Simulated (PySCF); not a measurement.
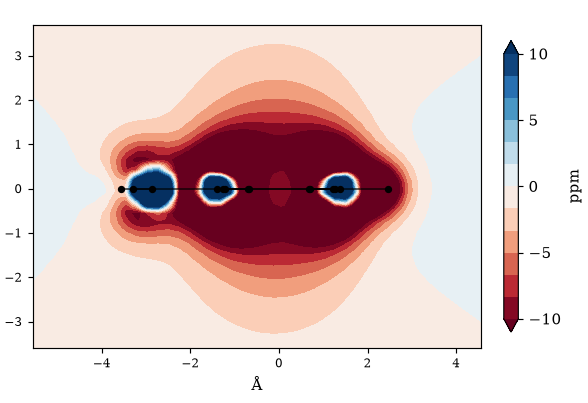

Figure 1: C7H6O, SMILES `O=Cc1ccccc1`. Isotropic NICS in a plane perpendicular to the 6-membered ring C3/C4/C5/C6/C7/C8; GIAO shieldings; atoms are projected onto the map; negative values mean shielding.

PySCF calculation, PBE0/def2-SVP, gas phase; geometry: GFN2-xTB. No frequency check shows the geometry to be a minimum.

The calculation's input:

```python
import numpy as np
from pyscf import gto, scf, dft
from pyscf.prop import nmr
from pyscf.data import nist

def solve(mol, dm0=None, hcore=None):
    mf = (dft.UKS if mol.spin else dft.RKS)(mol, xc='pbe0')
    mf.grids.level = 3
    mf.conv_tol, mf.max_cycle = 1e-8, 80
    if hcore is not None:
        mf.get_hcore = lambda *args: hcore
    mf.kernel(dm0)
    if not mf.converged:
        mf = mf.newton().run(mf.mo_coeff, mf.mo_occ, max_cycle=30)
    assert mf.converged, 'SCF not converged'
    return mf

mol = gto.M(atom='''
O     -2.83004    -0.39278     0.00000
C     -1.97965     0.46037     0.00000
C     -0.53238     0.21914     0.00000
C      0.36375     1.28746     0.00000
C      1.72467     1.04868     0.00000
C      2.20054    -0.25403     0.00000
C      1.31564    -1.32204     0.00000
C     -0.04521    -1.08886     0.00000
H     -2.25155     1.53574     0.00000
H     -0.01374     2.30021     0.00000
H      2.41927     1.87563     0.00000
H      3.26510    -0.43698     0.00000
H      1.69213    -2.33409     0.00000
H     -0.75506    -1.90258     0.00000
''', basis='def2-svp', charge=0, spin=0, verbose=4)
mf = solve(mol)
vxc = nmr.rks.get_vxc_giao  # smaller grid blocks
nmr.rks.get_vxc_giao = lambda *a, **k: vxc(*a, **{**k, 'max_memory': 300})
calc = nmr.RKS(mf)
calc.cphf = True
nuclei = calc.kernel()
mo1 = calc.mo10
# ring centres and points 1 angstrom above and below them
points = np.array([
    [0.8378, -0.0183, 0.0000],
    [0.8378, -0.0183, 1.0000],
    [0.8378, -0.0183, -1.0000],
]) / nist.BOHR
mol.atom_coord = lambda i, unit='Bohr': points[i]
idx = range(len(points))
sigma = (calc.dia(shielding_nuc=idx) + calc.para(mo10=mo1, shielding_nuc=idx)[0]) * nist.ALPHA**2 * 1e6
for p, t in zip(points, sigma):
    print('NICS at %8.4f %8.4f %8.4f  %8.2f ppm' % (*(p * nist.BOHR), -t.trace() / 3))
occ = mf.mo_coeff[:, mf.mo_occ > 0]
dm1 = np.array([mf.mo_coeff @ (2 * x) @ occ.T for x in mo1])
np.savez('result.npz', sigma=sigma, nuclei=nuclei, dm0=mf.make_rdm1(), dm1=dm1, e=mf.e_tot, eps=mf.mo_energy, occ=mf.mo_occ)
```

Launched as:

```sh
OMP_NUM_THREADS=1 python input.py
```

The run took 37 s on 1 thread of Intel(R) Xeon(R) 6975P-C (Granite Rapids) (shared host), peak memory 0.99 GiB.

The script gives the values at the ring points; maps and scans were evaluated afterwards from its response orbitals, outside that time.

Classify the ring and give its NICS values.

It is strongly diatropic (aromatic): NICS(0) = −8.3, NICS(1) = −11.0, NICS(1)zz = −28.2 ppm.

What absolute proton shieldings does the same calculation give?

From 21.8 ppm (H9) to 24.2 ppm (H11).
